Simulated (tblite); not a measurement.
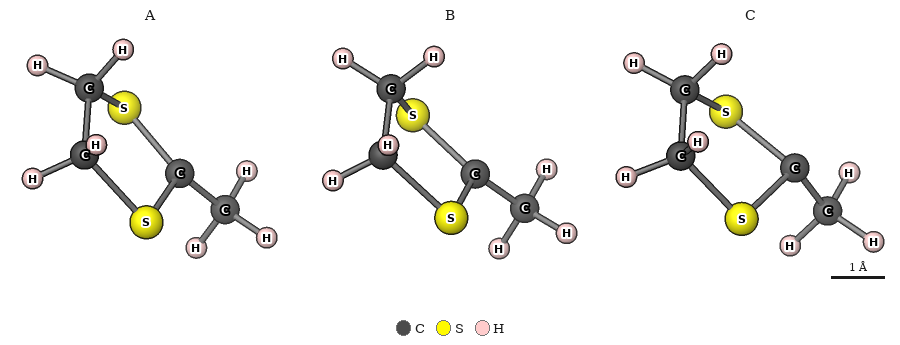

3 geometries from one relaxation of C4H7S2 (multiplicity 2), in shuffled order. Style: ball-and-stick. Shown from a free direction.

All numbers below come from GFN2-xTB geometry optimisation, gas phase in tblite 0.8.0. 

Put them in the order of the run, from the start to the converged end.

Answer. C, A, B. They are steps 0, 14, 64, at +0.734 eV, +0.051 eV relative to the last. The energy falls by 0.734 eV in 64 geometry steps. The largest move after the best rigid fit is that of a C atom, 0.42 Å. By element the largest moves are C 0.42 Å, H 0.31 Å, S 0.28 Å. Near-neighbour distances that change, for instance: C–S 1.813 → 1.737 Å, C–S 1.786 → 1.837 Å, C–H 1.116 → 1.089 Å, C–C 1.509 → 1.483 Å. Among the angles between lasting bonds that change: S–C–S 97.7° → 114.1°, C–C–S 111.6° → 120.7°, C–S–C 103.1° → 95.4°. Groups turn about C–S by about 30°, C–C by about 20°.

The GFN2-xTB geometry optimisation behind this (13 atoms in its input) took 0.3 s (wall time) on one thread of Arm Neoverse V2, with a peak memory of 0.18 GiB. The host was shared with other jobs.
